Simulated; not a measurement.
ClH3O4W

The calculation's input:

```
crystal:
  periodic: [false, false, false]
  atoms:
    - {symbol: O, position_ang: [0.017670, -1.250389, 1.311593]}
    - {symbol: W, position_ang: [0.029791, -0.082603, 0.077307]}
    - {symbol: O, position_ang: [1.899479, -0.151013, -0.093634]}
    - {symbol: O, position_ang: [-1.059968, -1.041737, -1.108412]}
    - {symbol: O, position_ang: [-0.775369, 1.275577, 1.087644]}
    - {symbol: Cl, position_ang: [0.173250, 1.571165, -1.685485]}
    - {symbol: H, position_ang: [2.228299, 0.452222, -0.772883]}
    - {symbol: H, position_ang: [-1.395424, -1.899648, -0.828676]}
    - {symbol: H, position_ang: [-1.029328, 1.080125, 1.995447]}
basis:
  gaussian: {orbitals: def2-TZVPP}
hamiltonian: {xc: pbe0, dispersion: d4}
output: {orbitals: {seedname: orbitals}}
```

Launched as:

```sh
dft run in.yaml --threads 4 --pin off --events-out ev --progress --plain --max-ram 11315MiB
```

Geometry: PBE0-D4/def2-TZVP; core potentials replace the inner electrons of W.

All numbers below come from RKS PBE0-D4/def2-TZVPP.

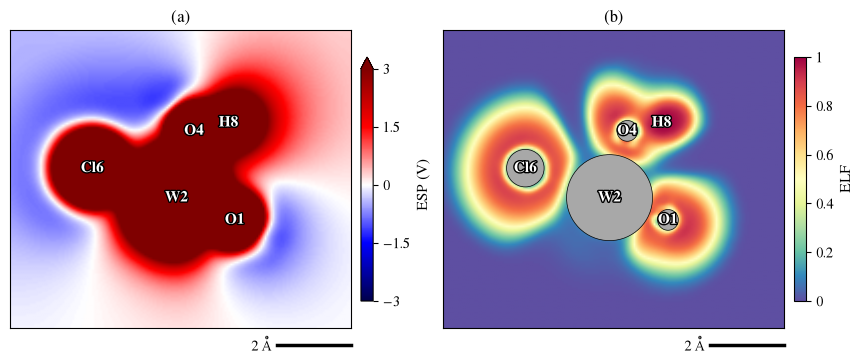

Figure 1. (a) electrostatic potential; (b) electron localisation function on the plane of atoms O4, W2 and Cl6. Grey discs cover the atomic cores in the ELF map.

> Read the bonding off the picture.

- Atoms in the plane: O, W, Cl and H.
- W–O (1.70 Å): the ELF peaks at about 0.80 in the valence shell of O, 0.5 Å from its nucleus, and drops to about 0.35 between the two atoms.
- W–Cl (2.42 Å): the ELF peaks at about 0.85 in the valence shell of Cl, 0.8 Å from its nucleus, and is about 0.35 at the midpoint.
- O–H (0.96 Å): the ELF climbs to about 1 towards the hydrogen, as it does in any bond to H: a covalent bond by its length.
- W–O (1.87 Å): the ELF peaks at about 0.85 in the valence shell of O, 0.5 Å from its nucleus, and drops to about 0.30 between the two atoms.
- In this plane, outside the dense part of the molecule, the potential is most negative (−1.2 V) near O4.

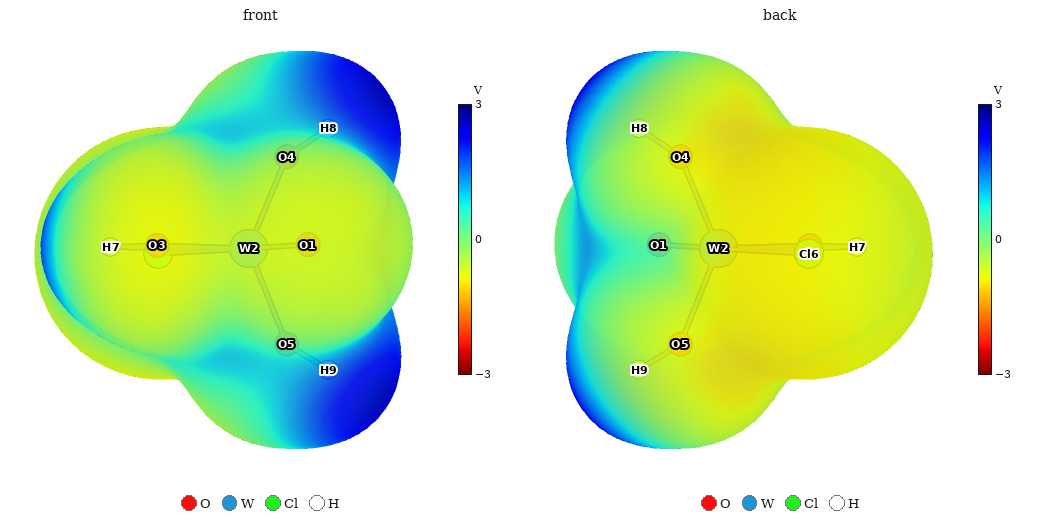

Figure 2. The molecular electrostatic potential painted on the density surface at 0.001 e/bohr³, seen from the front and from behind; the colour scale runs from red (negative) to blue (positive).

> Which sites attract a positive test charge, and which a negative one?

A positive charge is drawn to the negative regions and a negative charge to the positive ones. The most negative region (about −1.0 V) lies over W2, O4, O5 and Cl6, the most positive (about +2.6 V) over H8 and H9.

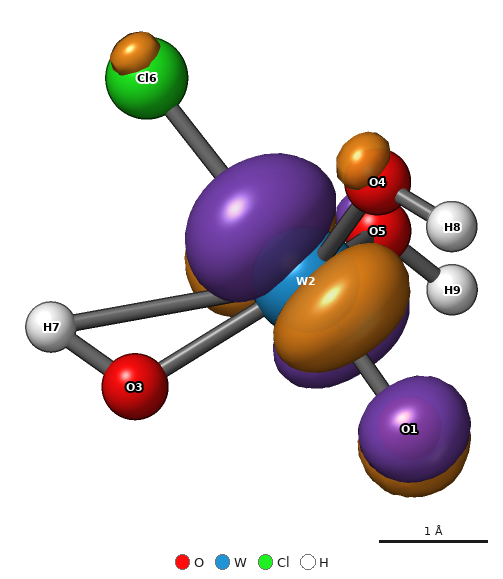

Figure 3. The LUMO at ±0.2 Å⁻³ᐟ² (orange and purple are the two phases), seen from one side.

> Describe this orbital and give its energy.

It lies mainly on W2 (about 60 %), O1 (about 20 %) and Cl6 (about 10 %). Its energy is −2.66 eV.

The PBE0-D4/def2-TZVPP single point behind this (9 atoms in its input) took 6.5 s of wall time on 4 threads of Arm Neoverse V1. The host was shared with other jobs. The program was a development build.
